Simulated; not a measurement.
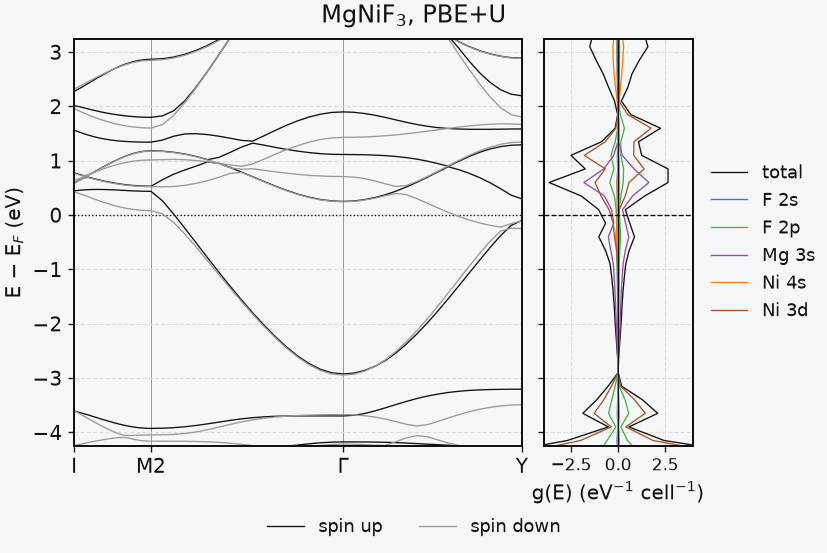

Band structure and density of states. Energies are counted from the Fermi level. The partial curves are projected on Löwdin-orthogonalised atomic shells. Spin-down states are drawn negative.

The input:

```
crystal:
  lattice:
    - [-0.33192423, 5.1522817, 0.0]
    - [2.41164763, 2.57614085, 3.79378497]
    - [2.41164763, 2.57614085, -3.79378497]
  atoms:
    - { symbol: F, position: [0.963, 0.239, 0.239] }
    - { symbol: F, position: [0.037, 0.761, 0.761] }
    - { symbol: F, position: [0.5, 0.2305, 0.7695] }
    - { symbol: F, position: [0.5, 0.7695, 0.2305] }
    - { symbol: F, position: [0.442, 0.278, 0.278] }
    - { symbol: F, position: [0.558, 0.722, 0.722] }
    - { symbol: Ni, position: [0.5, 0.5, 0.5] }
    - { symbol: Mg, position: [0.0, 0.2516, 0.7484] }
    - { symbol: Mg, position: [0.0, 0.7484, 0.2516] }
    - { symbol: Ni, position: [0.5, 0.0, 0.0] }
kpoints:
  mp_grid: { grid: [5, 4, 4], shift: [0.5, 0.0, 0.0] }
  band_path:
    path:
      - [0.5, 0.28490905, 0.71509095]
      - [0.5, 0.5, 0.5]
      - [0.0, 0.0, 0.0]
      - [0.0, -0.5, 0.5]
    npoints: 17
magnetization:
  spin_polarized: true
scf:
  occupations: { method: fermi_dirac, width: 0.0308 }
  lower_state_search: "off"
  max_iter: 200
hamiltonian:
  pseudopotentials: { kind: paw }
  xc: pbe
  hubbard:
    projectors: all-electron-ortho-atomic
    sites: [{ species: Ni, l: d, u_eff: 4.87 }]
    double_counting: amf
basis:
  ecutwfc: 420
  fft_grid_basis: typed
output:
  forces: true
  stress: true
  eigenvalues: true
  bader: true
  populations: true
  elf: true
  write_potential: true
  volumetric_format: npy
  dos:
    e_range: [-12, 8]
    de: 0.05
    projected: { site_lists: { F: [F], Mg: [Mg], Ni: [Ni] } }
checkpoint:
  read: saved_state
```

### Is there a gap at the Fermi level?

A metal: 1 spin-up and 2 spin-down bands cross the Fermi level along this path.

### How spin-polarised are the states at the Fermi level?

At the Fermi level spin up gives about 0.5 and spin down about 0.85 states per eV, a polarisation (up − down)/(up + down) of about −0.3.

### What is the density of states at the Fermi level?

The density of states at the Fermi level is about 1.4 per eV and cell (mean within 0.25 eV), or 0.14 per atom.

The structure was built from a prototype or by substitution, so it need not be a known phase. The atoms aren't at rest in this cell (largest force 2.9 eV/Å), so the relaxed material can differ. The cell is at 46 GPa in this functional.

The run behind this (10 atoms in its input) needed 72 s on 2 threads (processor not recorded). The program was a development build.
